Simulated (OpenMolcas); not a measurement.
# MgCl2 (SMILES [Cl][Mg][Cl]), step by step

Aim: a series of 9 runs (HF/ANO-RCC-MB, CASSCF(4,4)/ANO-RCC-VDZP, DMRG(4,4)/ANO-RCC-VDZP) of MgCl2. The setting varied is the bond dimension. 

Program for the calculation: OpenMolcas 26.06.

## (1) Starting point

The species is MgCl2 (3 atoms), meant as a singlet with charge 0. SMILES: `[Cl][Mg][Cl]`. Geometry: relaxed at PBE0-D4/def2-TZVP.

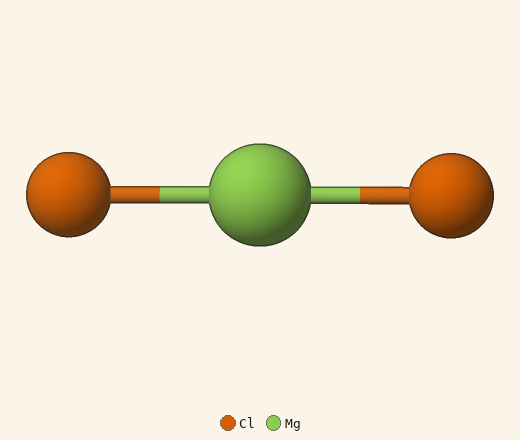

The structure, seen from a chosen angle (chlorine orange, magnesium green).

## (2) A single-point energy at HF/ANO-RCC-MB (DKH2) (run 1)

The input, step1.input:

```
* Cl2Mg Hartree-Fock
>>> EXPORT MOLCAS_PRINT=2

&GATEWAY
 Coord
 3
 angstrom
 Cl       0.464200       2.042800       0.469200
 Mg      -0.005100      -0.021200      -0.004700
 Cl      -0.470100      -2.086400      -0.477600
 Basis = ANO-RCC-MB
 Group = NoSym

&SEWARD

&SCF
 PrOrbitals = 1 1
```

On the command line:

```bash
$ export MOLCAS_MEM=1860
$ pymolcas step1.input > step1.log
```

Log (excerpt; [...] marks lines left out):

```text
--- Start Module: gateway ---
[...]
--- Stop Module: gateway /rc=_RC_ALL_IS_WELL_ ---
--- Start Module: seward ---
[...]
      Basis functions           27
--- Stop Module: seward /rc=_RC_ALL_IS_WELL_ ---
[...]
--- Start Module: scf ---
[...]
       Convergence after   7 Iterations
[...]
::    Total SCF energy                              -1121.8610246700
[...]
      Total spin, S                                     0.0000000000
[...]
      Total electronic charge=   46.000000
      Total            charge=   -0.000000
[...]
      Dipole Moment (debye):
      Origin of the operator (angstrom)=   -0.0035   -0.0216   -0.0043
                   X= -1.3224E-02               Y=  3.6921E-03               Z= -3.0751E-03           Total=  1.4070E-02
      Quadrupole Moment (debye*angstrom):
[...]
--- Stop Module: scf /rc=_RC_ALL_IS_WELL_ ---
[...]
```

It took 2.2 s on 1 thread of Arm Neoverse V1, shared host; peak memory 0.38 GiB.

## (3) A single-point energy at CASSCF(4,4)/ANO-RCC-VDZP (DKH2) (run 2)

The input, step2.input:

```
>>> EXPORT MOLCAS_PRINT=2
&GATEWAY
Coord
3
angstrom
Cl       0.464200       2.042800       0.469200
Mg      -0.005100      -0.021200      -0.004700
Cl      -0.470100      -2.086400      -0.477600
Basis=ANO-RCC-MB
Group=NoSym
&SEWARD
&RASSCF
FileOrb=$CurrDir/step1.ScfOrb
Alter=3
1 17 22
1 18 23
1 25 27
Spin=1
Nactel=4 0 0
Inactive=21
Ras2=4
OrbListing=Nothing
>>> COPY $Project.RunFile RUNFIL1
>>> COPY $Project.RasOrb INPORB
&GATEWAY
Coord
3
angstrom
Cl       0.464200       2.042800       0.469200
Mg      -0.005100      -0.021200      -0.004700
Cl      -0.470100      -2.086400      -0.477600
Basis=ANO-RCC-VDZP
Group=NoSym
&SEWARD
>>> COPY $Project.RunFile RUNFIL2
&EXPBAS
&RASSCF
FileOrb=$Project.ExpOrb
Spin=1
Nactel=4 0 0
Inactive=21
Ras2=4
OrbListing=Nothing
OrbAppear=Compact
```

On the command line:

```bash
$ export MOLCAS_MEM=1860
$ pymolcas step2.input > step2.log
```

Log (excerpt; [...] marks lines left out):

```text
--- Start Module: gateway ---
[...]
--- Stop Module: gateway /rc=_RC_ALL_IS_WELL_ ---
[...]
      Basis functions           27
[...]
      Number of active orbitals                  4
[...]
      Spin quantum number                      0.0
[...]
      Active orbitals                            4
[...]
      Number of CSFs                            20
[...]
      Number of root(s) required                 1
[...]
 ###    WARNING: Large orbital rotation.                                     ###
 ###############################################################################
      Molecular orbital  19 of symmetry 1 MO space 1  weight is    0.339386
[...]
      Convergence after  9 iterations
[...]
      printout of CI-coefficients larger than  0.05 for root  1
      energy=   -1121.868304
      conf/sym  1111     Coeff  Weight
             1  2200   0.99587 0.99176
            10  udud   0.05556 0.00309
      Natural orbitals and occupation numbers for root  1
      sym 1:   1.991207   1.992281   0.011945   0.004566
      ************************************************************************************************************************
      *                                                    Final results                                                     *
[...]
::    RASSCF root number  1 Total energy:  -1121.86830404
[...]
      Basis functions           54
[...]
--- Start Module: expbas ---
[...]
--- Stop Module: expbas /rc=_RC_ALL_IS_WELL_ ---
--- Start Module: rasscf ---
[...]
      Convergence after 14 iterations
[...]
      Natural orbitals and occupation numbers for root  1
      sym 1:   1.989480   1.990955   0.011617   0.007948
      ************************************************************************************************************************
      *                                                    Final results                                                     *
[...]
::    RASSCF root number  1 Total energy:  -1121.93549235
[...]
      Total electronic charge=   46.000000
      Total            charge=   -0.000000
[...]
      Dipole Moment (debye):
      Origin of the operator (angstrom)=   -0.0035   -0.0216   -0.0043
                   X= -1.2021E-02               Y=  3.3525E-03               Z= -2.7959E-03           Total=  1.2789E-02
      Quadrupole Moment (debye*angstrom):
[...]
--- Stop Module: rasscf /rc=_RC_ALL_IS_WELL_ ---
[...]
```

It took 7.2 s on 1 thread of Arm Neoverse V1, shared host; peak memory 0.39 GiB.

Run 3 isn't shown in full; the table further down has it.

## (4) The energy at DMRG(4,4)/ANO-RCC-VDZP (DKH2, bond dimension 4) (run 4)

The input, step4.input:

```
&gateway
 coord
 3
 angstrom
 Cl       0.464200       2.042800       0.469200
 Mg      -0.005100      -0.021200      -0.004700
 Cl      -0.470100      -2.086400      -0.477600
 basis = ANO-RCC-VDZP
 group = NoSym

&seward

&rasscf
 fileorb = $CurrDir/step2.RasOrb
 spin = 1
 nactel = 4 0 0
 inactive = 21
 ras2 = 4
 orblisting = Nothing
 orbappear = Compact
 dmrg
 rginput
 nsweeps = 6
 max_bond_dimension = 4
 EndRG
```

On the command line:

```bash
$ export MOLCAS_MEM=1860
$ pymolcas step4.input > step4.log
```

Log (excerpt; [...] marks lines left out):

```text
--- Start Module: gateway ---
[...]
--- Stop Module: gateway /rc=_RC_ALL_IS_WELL_ ---
--- Start Module: seward ---
[...]
      Basis functions           54
--- Stop Module: seward /rc=_RC_ALL_IS_WELL_ ---
[...]
--- Start Module: rasscf ---
[...]
      Number of active orbitals                  4
[...]
      Spin quantum number                      0.0
[...]
      Active orbitals                            4
[...]
      Jacobi-Davidson threshold                   0.100E-10
[...]
      Number of root(s) required                 1
[...]
      Convergence after  4 iterations
[...]
      Natural orbitals and occupation numbers for root  1
      sym 1:   1.989479   1.990954   0.011618   0.007947
      ************************************************************************************************************************
      *                                                    Final results                                                     *
[...]
::    RASSCF root number  1 Total energy:  -1121.93549104
[...]
      Total electronic charge=   45.999998
      Total            charge=    0.000002
[...]
      Dipole Moment (debye):
      Origin of the operator (angstrom)=   -0.0035   -0.0216   -0.0043
                   X= -1.2022E-02               Y=  3.3529E-03               Z= -2.7962E-03           Total=  1.2790E-02
      Quadrupole Moment (debye*angstrom):
[...]
--- Stop Module: rasscf /rc=_RC_ALL_IS_WELL_ ---
[...]
```

It took 5.4 s on 1 thread of Arm Neoverse V1, shared host; peak memory 0.39 GiB.

Runs 5 to 8 aren't shown in full; the table further down has their settings and results.

## (5) A single-point energy at DMRG(4,4)/ANO-RCC-VDZP (DKH2, bond dimension 128) (run 9)

The input, step9.inp:

```
>>> EXPORT MOLCAS_PRINT=2
&GATEWAY
Coord
3
angstrom
Cl       0.464200       2.042800       0.469200
Mg      -0.005100      -0.021200      -0.004700
Cl      -0.470100      -2.086400      -0.477600
Basis = ANO-RCC-VDZP
Group = NoSym
&SEWARD
&RASSCF
FileOrb = $CurrDir/step2.RasOrb
Spin = 1
Nactel = 4 0 0
Inactive = 21
Ras2 = 4
OrbListing = Nothing
OrbAppear = Compact
DMRG
RGInput
nsweeps = 6
max_bond_dimension = 128
EndRG
```

On the command line:

```bash
$ export MOLCAS_MEM=1860
$ pymolcas step9.inp > step9.log
```

Log (excerpt; [...] marks lines left out):

```text
--- Start Module: gateway ---
[...]
--- Stop Module: gateway /rc=_RC_ALL_IS_WELL_ ---
--- Start Module: seward ---
[...]
      Basis functions           54
--- Stop Module: seward /rc=_RC_ALL_IS_WELL_ ---
[...]
--- Start Module: rasscf ---
[...]
      Number of active orbitals                  4
[...]
      Spin quantum number                      0.0
[...]
      Active orbitals                            4
[...]
      Jacobi-Davidson threshold                   0.100E-10
[...]
      Number of root(s) required                 1
[...]
      Convergence after  4 iterations
[...]
      Natural orbitals and occupation numbers for root  1
      sym 1:   1.989480   1.990955   0.011617   0.007948
      ************************************************************************************************************************
      *                                                    Final results                                                     *
[...]
::    RASSCF root number  1 Total energy:  -1121.93549235
[...]
      Total electronic charge=   46.000000
      Total            charge=   -0.000000
[...]
      Dipole Moment (debye):
      Origin of the operator (angstrom)=   -0.0035   -0.0216   -0.0043
                   X= -1.2023E-02               Y=  3.3531E-03               Z= -2.7964E-03           Total=  1.2791E-02
      Quadrupole Moment (debye*angstrom):
[...]
--- Stop Module: rasscf /rc=_RC_ALL_IS_WELL_ ---
[...]
```

It took 5.7 s on 1 thread of Arm Neoverse V1, shared host; peak memory 0.39 GiB.

## (6) The series

| run | level | bond dimension | active rule | energy (Eh) | dipole moment (D) of the reference | wall time |
| --- | --- | --- | --- | --- | --- | --- |
| 1 | HF/ANO-RCC-MB (DKH2) | – | – | -1121.861025 | 0.01 | 2.2 s |
| 2 | CASSCF(4,4)/ANO-RCC-VDZP (DKH2) | – | bond pair | -1121.935492 | 0.01 | 7.2 s |
| 3 | DMRG(4,4)/ANO-RCC-VDZP (DKH2, bond dimension 2) | 2 | bond pair | -1121.935422 | 0.01 | 6 s |
| 4 | DMRG(4,4)/ANO-RCC-VDZP (DKH2, bond dimension 4) | 4 | bond pair | -1121.935491 | 0.01 | 5.4 s |
| 5 | DMRG(4,4)/ANO-RCC-VDZP (DKH2, bond dimension 8) | 8 | bond pair | -1121.935492 | 0.01 | 5.4 s |
| 6 | DMRG(4,4)/ANO-RCC-VDZP (DKH2, bond dimension 16) | 16 | bond pair | -1121.935492 | 0.01 | 5.7 s |
| 7 | DMRG(4,4)/ANO-RCC-VDZP (DKH2, bond dimension 32) | 32 | bond pair | -1121.935492 | 0.01 | 5.7 s |
| 8 | DMRG(4,4)/ANO-RCC-VDZP (DKH2, bond dimension 64) | 64 | bond pair | -1121.935492 | 0.01 | 5.7 s |
| 9 | DMRG(4,4)/ANO-RCC-VDZP (DKH2, bond dimension 128) | 128 | bond pair | -1121.935492 | 0.01 | 5.7 s |

Convergence of the total energy of singlet MgCl2 with the bond dimension, against the last point:

| bond dimension | from the last (mEh) | wall time |
| --- | --- | --- |
| 2 | +0.071 | 6 s |
| 4 | +0.001 | 5.4 s |
| 8 | +0.000 | 5.4 s |
| 16 | +0.000 | 5.7 s |
| 32 | +0.000 | 5.7 s |
| 64 | +0.000 | 5.7 s |
| 128 | +0.000 | 5.7 s |

Convergence of the dipole moment (CASSCF density) of singlet MgCl2 with the bond dimension, against the last point:

| bond dimension | from the last (D) | wall time |
| --- | --- | --- |
| 2 | +0.0000 | 6 s |
| 4 | +0.0000 | 5.4 s |
| 8 | +0.0000 | 5.4 s |
| 16 | +0.0000 | 5.7 s |
| 32 | +0.0000 | 5.7 s |
| 64 | +0.0000 | 5.7 s |
| 128 | +0.0000 | 5.7 s |

## (7) Outcome

```
                                                     quantity           value
                  run 9, DMRG(4,4)/ANO-RCC-VDZP: total energy  -1121.93549 Eh
run 9, DMRG(4,4)/ANO-RCC-VDZP: dipole moment (CASSCF density)          0.01 D
```

**Reading.** For the total energy of singlet MgCl2 to stay within 0.01 mEh of the last point, 4 is the first point of the series from which all later ones do (5.4 s against 5.7 s). In run 1 the basis is minimal, so the values are rough. All runs together took 49 s, the longest 7.2 s.
